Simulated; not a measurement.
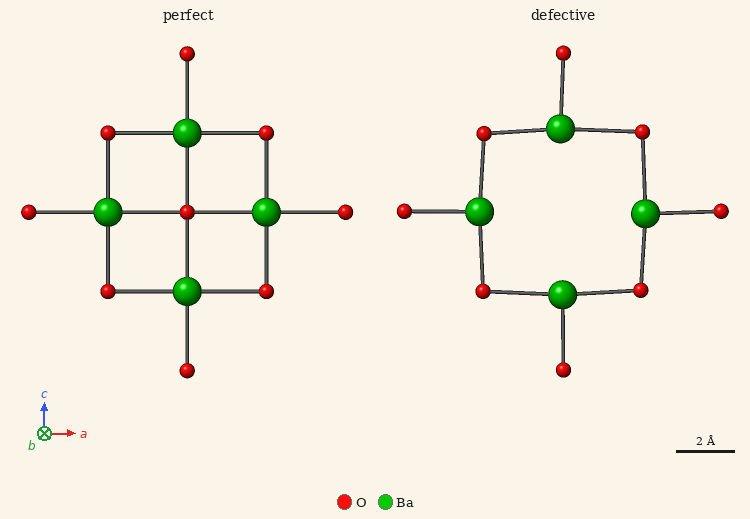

Left: perfect BaO. Right: the same region with one point defect, after relaxing the atoms in a supercell of 64 sites. The picture is a ball-and-stick view of the atoms within 6.0 Å of one point, in a slice 5.0 Å thick across the line of sight, seen along the b axis.

Level of theory: DFT, PBEsol, PAW, plane waves. Settings: plane-wave cutoff 420 eV; k-point mesh 1 × 1 × 1; mesh shifted by (0.25, 0.25, 0.25); no spin polarisation. Fermi-Dirac smearing of 0.01 eV. The axes drawn are those of the host's conventional cell.

Question: Which defect is it?

Answer: An oxygen atom is taken out (a vacancy).

The charge state of the cell is 0.

Question: How does the lattice respond?

Answer: Around the empty O site the host had 6 Ba at 2.75 Å; after relaxation the nearest atoms are 6 Ba at 2.85 to 2.90 Å. Of the host's atoms, a barium atom moves furthest from its site, by 0.17 Å.

Time and hardware: the PBEsol relaxation behind this (63 atoms in its input) took 9.7 s on one NVIDIA GB300 GPU, with 8 threads of Arm Neoverse V2. The machine was shared, so the time is rough. The program was a development build.
